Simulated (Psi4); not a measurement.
# C2H4ClF (1-chloro-2-fluoroethane): HF/def2-QZVPPD (density fitting, sweep point 7)

Aim: the energy of C2H4ClF (1-chloro-2-fluoroethane). 

The results are computed with Psi4 1.11.

21 further runs of the same task are left out: 21 set aside as unsound or not needed.

### 1 The system as given

C2H4ClF has 8 atoms, charge 0, and is taken as a singlet. As SMILES, `FCCCl`. The coordinates come from a PBE0-D4/def2-TZVP relaxation. This is one conformer, not always the lowest.

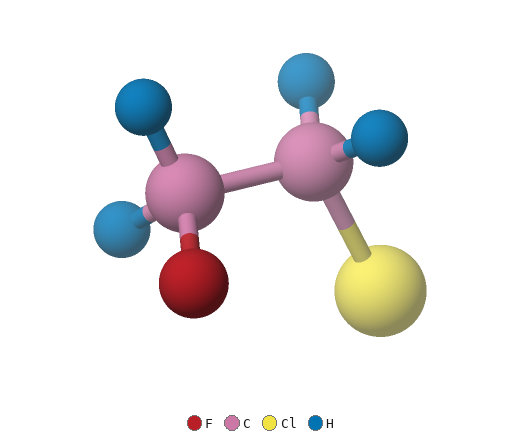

The structure, seen from a chosen angle (fluorine red, carbon pink, chlorine yellow, hydrogen blue).

### 2 The energy at HF/def2-QZVPPD (density fitting, sweep point 7)

job.inp

```
memory 1600 MB

molecule system {
  0 1
  F     -1.336980     0.498150     1.030500
  C     -0.143560     0.671020     0.368890
  C      0.300450    -0.609920    -0.275720
  Cl    -0.759330    -1.087620    -1.620890
  H     -0.273910     1.462220    -0.374180
  H      0.609620     0.981160     1.102570
  H      0.296790    -1.425630     0.446820
  H      1.306920    -0.489380    -0.677980
  symmetry c1
}

set globals {
  reference rhf
  puream true
  scf_type df
}

energy_value = energy("scf/def2-QZVPPD")
```

Command:

```
$ psi4 job.inp job.out -n 1
```

job.out:

```text
[...]
  Running in c1 symmetry.
[...]
  Nuclear repulsion =  161.672007380544159
[...]
  Multiplicity = 1
[...]
  Nalpha       = 21
  Nbeta        = 21
[...]
    Number of basis functions: 403
[...]
   @DF-RHF iter   1:  -637.03901977586384   -4.30064e-01   8.80479e-04 ADIIS/DIIS
[...]
   @DF-RHF iter   7:  -637.10564365651544   -7.58242e-07   6.16720e-07 DIIS
[...]
    Orbital Energies [Eh]
    ---------------------
    Doubly Occupied:
       1A   -104.830010     2A    -26.286790     3A    -11.327126
       4A    -11.304379     5A    -10.555303     6A     -8.022383
       7A     -8.020758     8A     -8.020716     9A     -1.603198
      10A     -1.150712    11A     -1.012423    12A     -0.862293
      13A     -0.722337    14A     -0.719165    15A     -0.680239
      16A     -0.615383    17A     -0.584809    18A     -0.546935
      19A     -0.514840    20A     -0.442769    21A     -0.441842
[...]
  @DF-RHF Final Energy:  -637.10564365651544
   => Energetics <=
    Nuclear Repulsion Energy =            161.6720073805441587
    One-Electron Energy =               -1201.0265636414264918
    Two-Electron Energy =                 402.2489126043668648
    Total Energy =                       -637.1056436565155536
[...]
 Multipole Moments:
 ------------------------------------------------------------------------------------
     Multipole            Electronic (a.u.)      Nuclear  (a.u.)        Total (a.u.)
 ------------------------------------------------------------------------------------
 L = 1.  Multiply by 2.5417464519 to convert [e a0] to [Debye]
 Dipole X            :         -3.7680694            4.8841857            1.1161164
 Dipole Y            :         -1.3580994            1.6507187            0.2926194
 Dipole Z            :         -1.5596403            1.7961689            0.2365286
 Magnitude           :                                                    1.1778318
[...]
```

Wall time 12 s (1 thread of Intel Xeon at 2.70GHz, shared host); peak memory 0.95 GiB.

### 3 Outcome

Level: HF/def2-QZVPPD (density fitting, sweep point 7).

```
     quantity          value
 total energy  -637.10564 Eh
dipole moment         2.99 D
  HOMO energy      -12.02 eV
  LUMO energy        1.37 eV
HOMO–LUMO gap       13.40 eV
```
